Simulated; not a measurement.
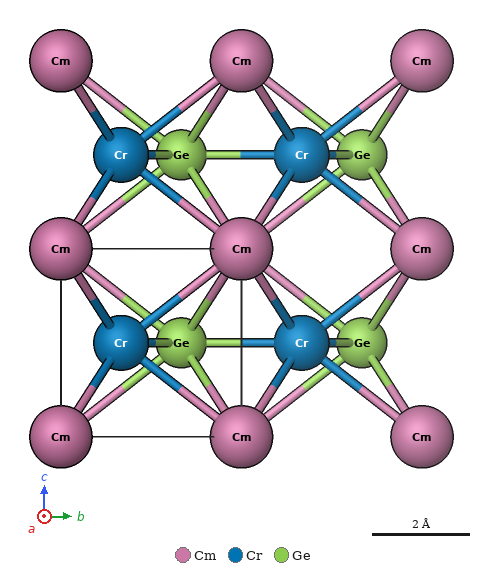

Starting structure of a crystal of CmCrGe (built on the BaPtSb type) (coarse preliminary run). The picture is a ball-and-stick view of the cell of the calculation, repeated 1 × 2 × 2 with one cell outlined, seen along the a axis.

Case: volume 20.919 Å^3/atom.

Computed with DFT PBEsol, scalar-relativistic, plane waves, PAW.

The input:
```yaml
crystal:
  lattice:
    - [4.3154236295, 0.0, 0.0]
    - [-2.1577118148, 3.7372664912, 0.0]
    - [0.0, 0.0, 3.8912727027]
  atoms:
    - { symbol: Cm, position: [0.0, 0.0, 0.0], spin: 7.44 }
    - { symbol: Cr, position: [0.6666666667, 0.3333333333, 0.5], spin: -3.27 }
    - { symbol: Ge, position: [0.3333333333, 0.6666666667, 0.5] }
basis:
  ecutwfc: 420
  ecutrho_ratio: 4
kpoints:
  mp_grid: { grid: [6, 6, 4] }
hamiltonian:
  xc: pbesol
scf:
  occupations: { method: gaussian, width: 0.05 }
output:
  forces: true
  stress: true
  eigenvalues: true
  populations: true
magnetization:
  spin_polarized: true
relax:
  f_tol: 0.04
  max_steps: 40
  cell: { stress_tol: 0.4, fix: [volume] }
```

**Predict the outcome.**

The energy falls by 4.1 meV per cell of the calculation in 1 accepted move (2 points after the start). All forces vanish by symmetry, so only the cell relaxes. The pressure goes from −3.33 to −3.69 GPa. At 1 point the geometry stayed and the basis and grid were re-selected for the new cell (energy shift of less than 0.05 meV per cell of the calculation at most each time). The atoms keep their places relative to the cell (all moves are under 0.005 Å). The drawn cell changes at constant volume: a = b 4.315 → 4.339 Å (+0.5 %), c 3.891 → 3.849 Å (−1.1 %). Near-neighbour distances that change, for instance: Cr2–Ge3 2.492 → 2.505 Å. The space group stays P-6m2 (No. 187). The run may lie on a higher electronic state than the lowest, so the end point isn't shown to be the ground-state structure. The run took of the order of 60 core-seconds on a shared host.

Final geometry:

```
Cm Cr Ge
1.0
     4.33896    0.00000    0.00000
    -2.16948    3.75765    0.00000
     0.00000    0.00000    3.84917
Cm Cr Ge
1 1 1
Direct
  0.00000 0.00000 0.00000
  0.66667 0.33333 0.50000
  0.33333 0.66667 0.50000
```

The end point in the same view:

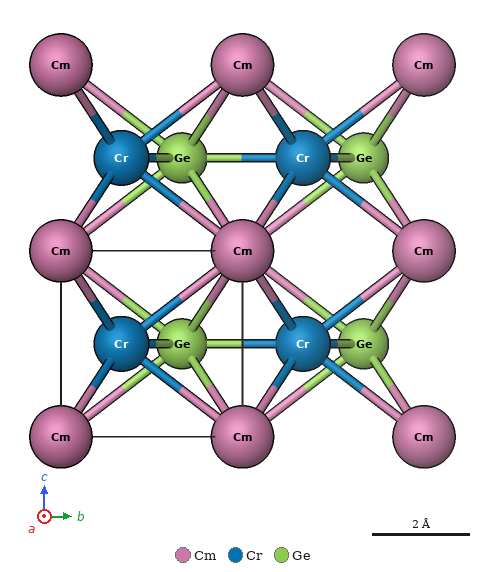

Limits of the set-up: the k-point mesh is coarse for a cell with partly filled bands.
